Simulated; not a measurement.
**Hg3Ge: candidate structures**

Aim: relax 2 candidate structures of Hg3Ge by the same steps and rank them by energy.

Method: DFT PBE, scalar-relativistic, plane waves, PAW.

1 further run of the same task is left out (it didn't finish).

## (1) The system as given

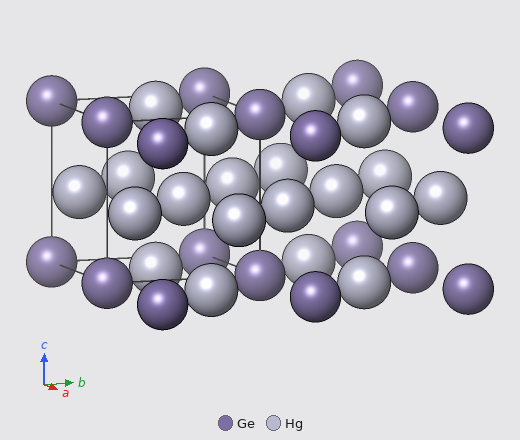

Start, viewed slightly off an axis; germanium purple, mercury light grey. 2×2×1 cells are drawn. Atoms on the faces are drawn again on the opposite ones.

As a file:

```xyz
4
Lattice="4.4955 0.0000 0.0000 0.0000 4.4955 0.0000 0.0000 0.0000 4.4955" Properties=species:S:1:pos:R:3 pbc="T T T"
Ge    0.0000    0.0000    0.0000
Hg    0.0000    2.2477    2.2477
Hg    2.2477    0.0000    2.2477
Hg    2.2477    2.2477    0.0000
```

This is candidate A: Cu3Au (L1_2) type (Pm-3m, No. 221).

## (2) Quick check of gap, pressure and forces (candidate A)

input.yaml

```yaml
crystal:
  lattice:
    - [4.4954748012, 0.0, 0.0]
    - [0.0, 4.4954748012, 0.0]
    - [0.0, 0.0, 4.4954748012]
  atoms:
    - { symbol: Ge, position: [0.0, 0.0, 0.0] }
    - { symbol: Hg, position: [0.0, 0.5, 0.5] }
    - { symbol: Hg, position: [0.5, 0.0, 0.5] }
    - { symbol: Hg, position: [0.5, 0.5, 0.0] }
basis:
  ecutwfc: 420
kpoints:
  mp_grid: { grid: [4, 4, 4] }
hamiltonian:
  xc: pbe
scf:
  occupations: { method: gaussian, width: 0.1 }
  lower_state_search: "off"
output:
  forces: true
  stress: true
  eigenvalues: true
```

On the command line:

```
dft run input.yaml --threads 1 --pin off --max-ram 2560MiB --backend cpu --events-out ev --progress --plain --runs-dir out
```

What it wrote (excerpt; [...] marks lines left out):

```text
Warning: RAYON_NUM_THREADS=1 ignored (pool sized by the plan → 1); use --threads N
[...]
Pseudopotentials: kind: paw
Pseudopotential: Ge, paw, valence charge 14, recommended cutoff 420 eV (normal), Ge.paw
Pseudopotential: Hg, paw, valence charge 20, recommended cutoff 420 eV (normal), Hg.paw
Functional definition: PBE
[...]
Crystal: 4 atoms, lattice volume = 90.850 Å³
Basis set: ecut = 420 eV, 1791 PW (Γ), exchange–correlation on 64×64×64 points (8 copies of the dense FFT grid, shifted against one another)
Bands: 45, of which v1, the nominal top of the filled ones, is band 37 counted from 1 (36 counted from 0)
Symmetry: 48 space group operations
Space group: Pm-3m (ITA 221), of the structure as read, at distance tolerance 4.5e-5 Å
[...]
SCF converged after 7 iterations
Free energy (F): -45734.480902 eV
[...]
E sigma→0 (E₀):  -45734.478967 eV
Entropy (-TS):   -0.003870 eV (-0.967 meV/atom)
Fermi energy:    14.083430 eV
[...]
--- Forces (eV/Å), atoms counted from 1 ---
  atom   1  Ge    -0.00000000    -0.00000000    -0.00000000
  atom   2  Hg     0.00000000     0.00000000     0.00000000
  atom   3  Hg     0.00000000    -0.00000000     0.00000000
  atom   4  Hg     0.00000000    -0.00000000     0.00000000
[...]
--- Stress (GPa, compression-positive) ---
        1.222826       0.000000       0.000000
        0.000000       1.222826      -0.000000
        0.000000      -0.000000       1.222826
  P = ⅓ Tr σ = 1.2228 GPa (12.228 kbar)
--- Band table (eV; the first three rows and the last of 10) ---
[...]
```

Wall time 1.9 s (1 thread of Arm Neoverse V2, shared host); peak memory 0.34 GiB.

Read-out: pressure 1.2 GPa, largest force 0.00 eV/Å, gap on this mesh none (metal). By this gap the next run takes a mesh of 10×10×10.

## (3) Full relaxation (candidate A)

input.yaml, as its differences from that of step 2:

```diff
@@ -13,3 +13,3 @@
 kpoints:
-  mp_grid: { grid: [4, 4, 4] }
+  mp_grid: { grid: [10, 10, 10] }
 hamiltonian:
@@ -18,3 +18,2 @@
   occupations: { method: gaussian, width: 0.1 }
-  lower_state_search: "off"
 output:
@@ -23 +22,6 @@
   eigenvalues: true
+relax:
+  adjacent_minimum: "off"
+  f_tol: 0.01
+  max_steps: 80
+  cell: { stress_tol: 0.05 }
```

On the command line:

```
dft run input.yaml --threads 1 --pin off --max-ram 2560MiB --backend cpu --events-out ev --progress --plain --runs-dir out
```

What it wrote:

```text
Warning: RAYON_NUM_THREADS=1 ignored (pool sized by the plan → 1); use --threads N
Engine: dft, aarch64-unknown-linux-gnu
[... 4 set-up lines as earlier in the session ...]
  parameter kappa = 0.804
  parameter beta = 0.06672455060314922
  exchange = pbe_x(kappa = kappa, mu = beta*pi^2/3)
  correlation = pbe_c(beta = beta)
Crystal: 4 atoms, lattice volume = 90.850 Å³
Basis set: ecut = 420 eV, 1791 PW (Γ), exchange–correlation on 64×64×64 points (8 copies of the dense FFT grid, shifted against one another)
Bands: 45, of which v1, the nominal top of the filled ones, is band 37 counted from 1 (36 counted from 0)
[... 2 set-up lines as earlier in the session ...]
k-points: 56 of 1000
Non-local potential: Ge, projectors of the file, l = 0: 2, l = 1: 2, l = 2: 3, l = 3: 1
Non-local potential: Hg, projectors of the file, l = 0: 3, l = 1: 2, l = 2: 2, l = 3: 1
PAW form: soft (Blöchl's): semilocal exchange-correlation on the pseudo side does not see the compensation charge
PAW one-centre angular grid: Ge, 590 points (default); XC on 64 Gauss nodes
PAW one-centre angular grid: Hg, 590 points (default); XC on 64 Gauss nodes
Initial density: superposition of atomic densities (neutral atoms: chi_scale 0, normalization atom), corrected by the library's trained network
Initial wavefunctions: pseudopotential atomic-orbital guess
Functional: x = pbe(κ = 0.804, μ = 0.2195149727645171), c = pbe(β = 0.06672455060314922)
SCF iter   1: F=—  HF=-45734.431468 eV  |F-HF|=—  |Δ(HF+E_count)|=         —  Δρ=2.05e-3  dr2=1.07e-2  ethr=1.77e-3  ⟨swp⟩=6.5  Hψ=8881  notcnv=0  defer=26
preconditioner: auto → Kerker (q_TF=auto, 2.637 Å⁻¹)  [metal: Δε(μ)=0.010 eV  Ē_g=14.479 eV  σ=0.100 eV  W_gap=0.06  n_scr=26 (ndim 8)  ℏωp=27.5 eV  f_vac=0.000  D(μ)=1.72/eV (n_scr^D=6)]
SCF iter   2: F=—  HF=-45734.431760 eV  |F-HF|=—  |Δ(HF+E_count)|=   2.93e-4  Δρ=1.33e-3  dr2=4.89e-3  ethr=1.45e-5  ⟨swp⟩=2.2  Hψ=3549  notcnv=0  defer=30
SCF iter   3: F=—  HF=-45734.430601 eV  |F-HF|=—  |Δ(HF+E_count)|=   1.16e-3  Δρ=3.15e-4  dr2=1.21e-4  ethr=6.60e-6  ⟨swp⟩=2.0  Hψ=2717  notcnv=0  defer=30
SCF iter   4: F=—  HF=-45734.430600 eV  |F-HF|=—  |Δ(HF+E_count)|=   1.31e-6  Δρ=1.53e-4  dr2=2.59e-5  ethr=1.64e-7  ⟨swp⟩=2.1  Hψ=3816  notcnv=0  defer=30
SCF iter   5: F=—  HF=-45734.430624 eV  |F-HF|=—  |Δ(HF+E_count)|=   2.48e-5  Δρ=5.43e-5  dr2=5.25e-6  ethr=3.50e-8  ⟨swp⟩=2.0  Hψ=3762  notcnv=0  defer=30
SCF iter   6: F=—  HF=-45734.430624 eV  |F-HF|=—  |Δ(HF+E_count)|=   1.55e-7  Δρ=2.08e-5  dr2=8.65e-7  ethr=7.10e-9  ⟨swp⟩=2.1  Hψ=3462  notcnv=0  defer=30
SCF iter   7: F=-45734.430624 eV  HF=-45734.430624 eV  |F-HF|=2.35e-8  |Δ(HF+E_count)|=   1.14e-7  Δρ=9.20e-6  dr2=8.06e-8  ethr=1.35e-10  ⟨swp⟩=7.8  Hψ=10902  notcnv=0
SCF 1 converged in 7 iterations: F = -45734.430624 eV  dr2 = 8.06e-8
relax step   1: F+E_penalty+E_count = -45734.43062417 eV  Δ(F+E_penalty+E_count) = +0.000e0 eV  max|allowed force component| = 5.519e-29 eV/Å  Δτ_max = 0.0000 Å  P = +1.479 GPa  Ω = 90.850 Å³  (7 SCF iters, dr2 threshold 1.00e-7 eV, accepted)
Crystal: 4 atoms, lattice volume = 94.139 Å³
Basis set: ecut = 420 eV, 1839 PW (Γ), exchange–correlation on 64×64×64 points (8 copies of the dense FFT grid, shifted against one another)
Initial density: handed on by an earlier stage of this run
Initial wavefunctions: those handed on with the density
iter 1 solved again at ethr=1.43e-5 eV; its pass at ethr=3.10e-3 eV (dr2=1.06e-2 eV) is discarded
SCF iter   1: F=—  HF=-45734.444853 eV  |F-HF|=—  |Δ(HF+E_count)|=         —  Δρ=2.19e-3  dr2=1.11e-2  ethr=1.43e-5  ⟨swp⟩=1.5  Hψ=11014  notcnv=0
preconditioner: auto → Kerker (q_TF=auto, 2.621 Å⁻¹)  [metal: Δε(μ)=0.020 eV  Ē_g=14.319 eV  σ=0.100 eV  W_gap=0.11  n_scr=26 (ndim 8)  ℏωp=27.1 eV  f_vac=0.000  D(μ)=1.86/eV (n_scr^D=6)]
SCF iter   2: F=—  HF=-45734.442823 eV  |F-HF|=—  |Δ(HF+E_count)|=   2.03e-3  Δρ=1.17e-3  dr2=3.79e-3  ethr=1.43e-5  ⟨swp⟩=1.0  Hψ=2520  notcnv=0
SCF iter   3: F=—  HF=-45734.441867 eV  |F-HF|=—  |Δ(HF+E_count)|=   9.56e-4  Δρ=3.75e-4  dr2=1.71e-4  ethr=5.12e-6  ⟨swp⟩=2.5  Hψ=3663  notcnv=0
SCF iter   4: F=—  HF=-45734.441893 eV  |F-HF|=—  |Δ(HF+E_count)|=   2.60e-5  Δρ=1.34e-4  dr2=1.80e-5  ethr=2.31e-7  ⟨swp⟩=2.0  Hψ=3928  notcnv=0
SCF iter   5: F=—  HF=-45734.441873 eV  |F-HF|=—  |Δ(HF+E_count)|=   2.00e-5  Δρ=4.50e-5  dr2=3.97e-6  ethr=2.44e-8  ⟨swp⟩=2.0  Hψ=3887  notcnv=0
SCF iter   6: F=—  HF=-45734.441873 eV  |F-HF|=—  |Δ(HF+E_count)|=   1.74e-7  Δρ=1.73e-5  dr2=5.46e-7  ethr=5.37e-9  ⟨swp⟩=3.0  Hψ=4402  notcnv=0
SCF iter   7: F=-45734.441873 eV  HF=-45734.441873 eV  |F-HF|=4.99e-8  |Δ(HF+E_count)|=   1.19e-7  Δρ=7.88e-6  dr2=7.07e-8  ethr=5.41e-10  ⟨swp⟩=5.1  Hψ=9094  notcnv=0
SCF 2 converged in 7 iterations: F = -45734.441873 eV  dr2 = 7.07e-8
relax step   2: F+E_penalty+E_count = -45734.44187267 eV  Δ(F+E_penalty+E_count) = -1.125e-2 eV  max|allowed force component| = 1.016e-29 eV/Å  Δτ_max = 0.0000 Å  P = -0.210 GPa  Ω = 94.139 Å³  energy of the carried Pulay correction = -9.445e-4 eV  (7 SCF iters, dr2 threshold 4.00e-7 eV, accepted)
Crystal: 4 atoms, lattice volume = 93.717 Å³
iter 1 solved again at ethr=1.57e-7 eV; its pass at ethr=3.10e-3 eV (dr2=1.16e-4 eV) is discarded
SCF iter   1: F=—  HF=-45734.442295 eV  |F-HF|=—  |Δ(HF+E_count)|=         —  Δρ=2.73e-4  dr2=1.72e-4  ethr=1.57e-7  ⟨swp⟩=2.0  Hψ=10354  notcnv=0
preconditioner: auto → Kerker (q_TF=auto, 2.623 Å⁻¹)  [metal: Δε(μ)=0.029 eV  Ē_g=14.325 eV  σ=0.100 eV  W_gap=0.16  n_scr=26 (ndim 8)  ℏωp=27.1 eV  f_vac=0.000  D(μ)=1.86/eV (n_scr^D=6)]
SCF iter   2: F=—  HF=-45734.442282 eV  |F-HF|=—  |Δ(HF+E_count)|=   1.31e-5  Δρ=1.43e-4  dr2=5.56e-5  ethr=1.57e-7  ⟨swp⟩=1.2  Hψ=2530  notcnv=0
SCF iter   3: F=—  HF=-45734.442297 eV  |F-HF|=—  |Δ(HF+E_count)|=   1.54e-5  Δρ=4.54e-5  dr2=3.42e-6  ethr=7.52e-8  ⟨swp⟩=2.0  Hψ=3832  notcnv=0
SCF iter   4: F=—  HF=-45734.442297 eV  |F-HF|=—  |Δ(HF+E_count)|=   8.43e-7  Δρ=1.60e-5  dr2=2.67e-7  ethr=4.62e-9  ⟨swp⟩=2.0  Hψ=3923  notcnv=0
SCF iter   5: F=-45734.442296 eV  HF=-45734.442296 eV  |F-HF|=1.09e-8  |Δ(HF+E_count)|=   1.55e-7  Δρ=5.49e-6  dr2=4.38e-8  ethr=1.49e-10  ⟨swp⟩=4.7  Hψ=7737  notcnv=0
SCF 3 converged in 5 iterations: F = -45734.442296 eV  dr2 = 4.38e-8
relax step   3: F+E_penalty+E_count = -45734.44229642 eV  Δ(F+E_penalty+E_count) = -4.237e-4 eV  max|allowed force component| = 6.531e-29 eV/Å  Δτ_max = 0.0000 Å  P = -0.019 GPa  Ω = 93.717 Å³  energy of the carried Pulay correction = -8.251e-4 eV  (5 SCF iters, dr2 threshold 1.11e-7 eV, accepted)
Initial wavefunctions: pseudopotential atomic-orbital guess (no wavefunctions were taken with the density)
iter 1 solved again at ethr=1.77e-8 eV; its pass at ethr=3.10e-3 eV (dr2=1.31e-5 eV) is discarded
SCF iter   1: F=—  HF=-45734.439301 eV  |F-HF|=—  |Δ(HF+E_count)|=         —  Δρ=7.16e-4  dr2=1.07e-5  ethr=1.77e-8  ⟨swp⟩=3.6  Hψ=15364  notcnv=0  defer=1
preconditioner: auto → Kerker (q_TF=auto, 2.623 Å⁻¹)  [metal: Δε(μ)=0.033 eV  Ē_g=14.327 eV  σ=0.100 eV  W_gap=0.18  n_scr=26 (ndim 8)  ℏωp=27.1 eV  f_vac=0.000  D(μ)=1.86/eV (n_scr^D=6)]
SCF iter   2: F=—  HF=-45734.442140 eV  |F-HF|=—  |Δ(HF+E_count)|=   2.84e-3  Δρ=3.64e-4  dr2=2.79e-6  ethr=1.45e-8  ⟨swp⟩=2.0  Hψ=3386  notcnv=0
SCF iter   3: F=—  HF=-45734.443073 eV  |F-HF|=—  |Δ(HF+E_count)|=   9.33e-4  Δρ=8.11e-6  dr2=2.04e-8  ethr=3.77e-9  ⟨swp⟩=2.0  Hψ=3619  notcnv=0
SCF iter   4: F=—  HF=-45734.443073 eV  |F-HF|=—  |Δ(HF+E_count)|=   2.08e-7  Δρ=2.53e-6  dr2=5.66e-9  ethr=2.76e-11  ⟨swp⟩=2.0  Hψ=3913  notcnv=0
SCF iter   5: F=—  HF=-45734.443073 eV  |F-HF|=—  |Δ(HF+E_count)|=   2.31e-9  Δρ=1.03e-6  dr2=1.81e-9  ethr=7.65e-12  ⟨swp⟩=2.6  Hψ=4192  notcnv=0
SCF iter   6: F=—  HF=-45734.443073 eV  |F-HF|=—  |Δ(HF+E_count)|=  1.16e-10  Δρ=4.73e-7  dr2=4.48e-10  ethr=2.45e-12  ⟨swp⟩=1.4  Hψ=2579  notcnv=0
SCF iter   7: F=-45734.443073 eV  HF=-45734.443073 eV  |F-HF|=1.46e-11  |Δ(HF+E_count)|=  3.64e-11  Δρ=9.56e-8  dr2=8.18e-12  ethr=1.00e-12  ⟨swp⟩=3.3  Hψ=8877  notcnv=0
SCF 4 converged in 7 iterations: F = -45734.443073 eV  dr2 = 8.18e-12
relax step   4: F+E_penalty+E_count = -45734.44307345 eV  Δ(F+E_penalty+E_count) = -7.770e-4 eV  max|allowed force component| = 3.218e-29 eV/Å  Δτ_max = 0.0000 Å  P = -0.024 GPa  Ω = 93.717 Å³  stress off target by 2.41e-2 GPa  SCF on the basis re-selected at this cell (its energy is not comparable with the rows above)  (7 SCF iters)
basis re-selected at this cell: Δ(F+E_penalty+E_count) = -7.770e-4 eV, ΔP = -0.005 GPa vs the last step (what re-selecting the basis moved, of the pressure what is left beyond the Pulay correction that the steps carried, after the strain that the cell walked since its last selection, with what the two solves' SCF thresholds leave and, on support functions, any second-order correction that the steps lacked; it is no measure of the basis error at this ecutwfc). This SCF's stress stands 2.41e-2 GPa from its target on what of the cell is left free (relax.cell.stress_tol is 5.00e-2 GPa) and its largest allowed force component is 3.22e-29 eV/Å (relax.f_tol is 1.00e-2 eV/Å): within both
SCF converged after 7 iterations
Free energy (F): -45734.443073 eV
Harris-Foulkes:  -45734.443073 eV  (|F-HF|=1.46e-11)
Internal energy: -45734.433794 eV  (E = F + TS)
E sigma→0 (E₀):  -45734.438434 eV
Entropy (-TS):   -0.009279 eV (-2.320 meV/atom)
Fermi energy:    13.408969 eV
--- Per-component energies (eV) ---
  E_band       = -1335.230050
  E_kinetic    = 1919.871736
  E_local      = -9902.860803  (includes V_loc(G=0)·N_el)
  E_nonlocal   = 629.921085
  E_hartree    = 4248.818899
  E_xc         = -736.607794
  E_vxc        = -850.952887  (∫ρ·V_xc dr)
  E_paw        = -31848.105051  (= ΣΔE_a)
  E_vpaw       = -1628.850251  (= ΣTr[D̂ρ^β])
  E_aug_tail   = 0.003080  (compensation charges beyond the density's cutoff)
  E_ewald      = -10045.474946
  E_smearing   = -0.009279  (= −TS)
  E_closure    = 0.000000  (closes the sum)
  Σ components = -45734.443073   (vs F -45734.443073, Δ=0.00e0)
--- Forces (eV/Å), atoms counted from 1 ---
  atom   1  Ge    -0.00000000    -0.00000000    -0.00000000
  atom   2  Hg     0.00000000     0.00000000     0.00000000
  atom   3  Hg     0.00000000    -0.00000000     0.00000000
  atom   4  Hg    -0.00000000     0.00000000     0.00000000
  max |Σ_I F_I| component: 3.96e-29 eV/Å
--- Stress (GPa, compression-positive) ---
       -0.024123       0.000000       0.000000
        0.000000      -0.024123      -0.000000
       -0.000000      -0.000000      -0.024123
  P = ⅓ Tr σ = -0.0241 GPa (-0.241 kbar)
--- Band table (eV; the first three rows and the last of 56) ---
  k-point 0: bands = ["-101.5002", "-101.4990", "-101.4990", "-49.9558", "-49.9558", "-49.9558", "-49.9412", "-49.9412", "-49.9412", "-49.9307", "-49.9307", "-49.9307", "-11.5987", "-11.5987", "-11.5984", "-11.5984", "-11.5984", "3.1249", "5.2308", "5.6673", "5.6673", "5.6673", "5.9038", "5.9038", "6.7391", "6.7391", "6.7391", "7.1072", "7.1072", "7.4102", "7.5833", "7.5833", "7.5833", "9.8418", "11.7691", "11.7691", "11.7691", "13.3655", "13.3655", "17.6959", "17.6959", "17.6959", "20.3125", "20.3125", "20.3125"]
  k-point 1: bands = ["-101.5002", "-101.4991", "-101.4990", "-49.9555", "-49.9555", "-49.9552", "-49.9413", "-49.9413", "-49.9412", "-49.9313", "-49.9310", "-49.9310", "-11.5986", "-11.5985", "-11.5984", "-11.5984", "-11.5984", "3.1951", "5.2696", "5.6774", "5.6947", "5.6947", "5.9056", "5.9402", "6.7248", "6.7248", "6.7272", "7.0767", "7.1078", "7.3842", "7.5134", "7.5134", "7.5834", "9.4968", "11.4954", "11.9053", "11.9053", "13.3874", "14.0139", "17.6322", "17.6322", "17.6537", "19.7027", "20.1247", "20.1247"]
  k-point 2: bands = ["-101.5001", "-101.4991", "-101.4990", "-49.9545", "-49.9545", "-49.9535", "-49.9415", "-49.9415", "-49.9412", "-49.9331", "-49.9317", "-49.9317", "-11.5986", "-11.5984", "-11.5984", "-11.5984", "-11.5982", "3.3997", "5.3789", "5.7050", "5.7751", "5.7751", "5.9020", "6.0439", "6.6862", "6.6862", "6.6949", "6.9908", "7.1077", "7.3096", "7.3319", "7.3319", "7.5835", "8.7082", "11.1826", "12.2834", "12.2834", "13.4507", "15.1246", "17.3173", "17.3173", "17.7100", "18.6879", "19.9611", "19.9611"]
  k-point 55: bands = ["-101.4994", "-101.4994", "-101.4994", "-49.9631", "-49.9529", "-49.9529", "-49.9529", "-49.9324", "-49.9324", "-49.9324", "-49.9323", "-49.9323", "-11.5990", "-11.5990", "-11.5990", "-11.5968", "-11.5968", "4.1622", "5.6106", "5.6106", "5.6106", "6.2529", "6.2529", "6.2529", "6.7703", "6.7703", "6.7703", "6.9164", "6.9164", "7.4414", "7.4414", "7.4414", "8.1144", "10.4099", "10.4099", "10.4099", "11.1946", "11.1946", "11.1946", "11.6957", "20.9043", "20.9043", "20.9043", "25.6304", "25.6304"]
--- Relaxed structure (3 steps of the walk, 3 accepted, 1 SCFs on fresh bases) ---
  F+E_penalty+E_count = -45734.44307345 eV   max|allowed force component| = 3.218e-29 eV/Å   (the final SCF, on the basis selected at the relaxed cell)
  cell:  # Å, volume = 93.7172 Å³
    - [4.5422713989877215, -2.5679065925163143e-34, 0.0]
    - [-5.135813185032629e-34, 4.542271398987722, -1.2839532962581572e-34]
    - [-1.2839532962581572e-34, -1.2839532962581572e-34, 4.542271398987722]
  atoms:
    - { symbol: Ge, position: [-5.479332141208862e-47, 5.578323520132564e-37, -1.785063526427728e-36] }
    - { symbol: Hg, position: [1.745582632161213e-47, 0.5000000000000001, 0.5000000000000001] }
    - { symbol: Hg, position: [0.5, -1.2272311744278676e-36, 0.5000000000000001] }
    - { symbol: Hg, position: [0.5, 0.5000000000000001, -2.6775952896515342e-36] }
```

It took 43 s on 1 thread of Arm Neoverse V2, shared host; peak memory 0.46 GiB.

The steps of the relaxation:

| step | E - E(step 1) (eV/cell) | largest force component (eV/Å) | pressure (GPa) | volume (Å³) |
| --- | --- | --- | --- | --- |
| 1 | 0.0000 | 0.0000 | 1.48 | 90.85 |
| 2 | -0.0112 | 0.0000 | -0.21 | 94.14 |
| 3 | -0.0117 | 0.0000 | -0.02 | 93.72 |
| 4 | -0.0124 | 0.0000 | -0.02 | 93.72 |

Step 1 is the start. Step 4 repeats the geometry before it on a plane-wave basis chosen anew for that cell, so its energy need not be comparable with the rows above.

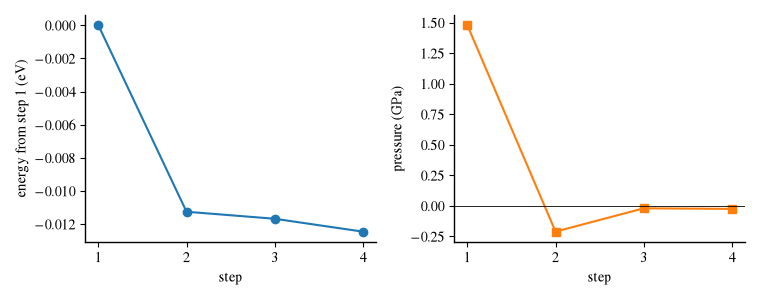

Energy and pressure along the relaxation.

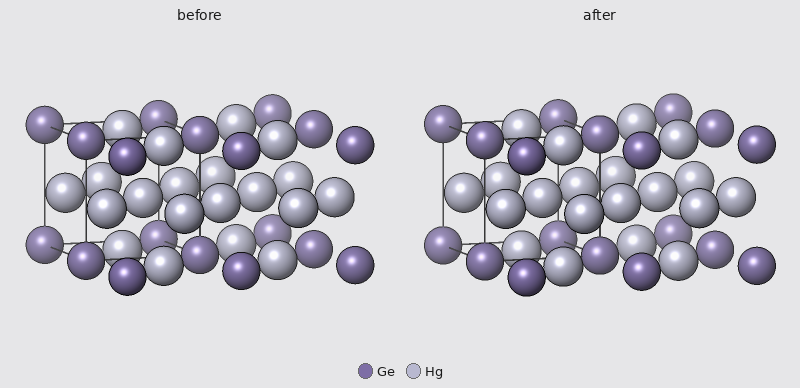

Before and after, at one scale. The change is too small to see at this scale.

|  | before | after | change |
| --- | --- | --- | --- |
| a (Å) | 4.495 | 4.542 | +1.0 % |
| b (Å) | 4.495 | 4.542 | +1.0 % |
| c (Å) | 4.495 | 4.542 | +1.0 % |
| volume (Å³/atom) | 22.71 | 23.43 | +3.2 % |
| shortest distance (Å) | 3.179 | 3.212 | +1.0 % |
| space group (0.01 Å) | Pm-3m | Pm-3m | same |

Forces and stress were held to the start's 48 operations: a distortion of lower symmetry was not tested.

## (4) Stability test: the unmoved cell on a coarse mesh (candidate A)

input.yaml

```yaml
crystal:
  lattice:
    - [0.0, 4.542271399, 0.0]
    - [0.0, 0.0, 4.542271399]
    - [9.084542798, 0.0, 0.0]
  atoms:
    - { symbol: Ge, position: [0.0, 1.0, 0.5] }
    - { symbol: Ge, position: [0.0, 1.0, 0.0] }
    - { symbol: Hg, position: [0.5, 0.5, 0.0] }
    - { symbol: Hg, position: [0.5, 0.5, 0.5] }
    - { symbol: Hg, position: [0.0, 0.5, 0.25] }
    - { symbol: Hg, position: [1.0, 0.5, 0.75] }
    - { symbol: Hg, position: [0.5, 0.0, 0.25] }
    - { symbol: Hg, position: [0.5, 0.0, 0.75] }
basis:
  ecutwfc: 420
kpoints:
  mp_grid: { grid: [6, 6, 4] }
hamiltonian:
  xc: pbe
scf:
  occupations: { method: gaussian, width: 0.1 }
output:
  forces: true
  stress: true
  eigenvalues: true
```

On the command line:

```
dft run input.yaml --threads 1 --pin off --max-ram 2560MiB --backend cpu --events-out ev --progress --plain --runs-dir out
```

What it wrote (excerpt; [...] marks lines left out):

```text
Warning: RAYON_NUM_THREADS=1 ignored (pool sized by the plan → 1); use --threads N
[...]
[... 4 set-up lines as earlier in the session ...]
[...]
Crystal: 8 atoms, lattice volume = 187.434 Å³
[...]
  atom   5  Hg     0.00000000     0.00000000     0.00000000
  atom   6  Hg     0.00000000     0.00000000     0.00000000
  atom   7  Hg     0.00000000     0.00000000     0.00000000
  atom   8  Hg     0.00000000     0.00000000     0.00000000
[...]
--- Stress (GPa, compression-positive) ---
        0.288274       0.000000       0.000000
        0.000000       0.074251      -0.000000
        0.000000      -0.000000       0.074251
  P = ⅓ Tr σ = 0.1456 GPa (1.456 kbar)
--- Band table (eV; the first three rows and the last of 30) ---
[...]
```

Run time: 20 s. Hardware: 1 thread of Arm Neoverse V2, shared host; peak memory 0.63 GiB.

The cell is 2 times the relaxed one, so that distortions of longer period can show.

(Part 1 of 3 ends here.)
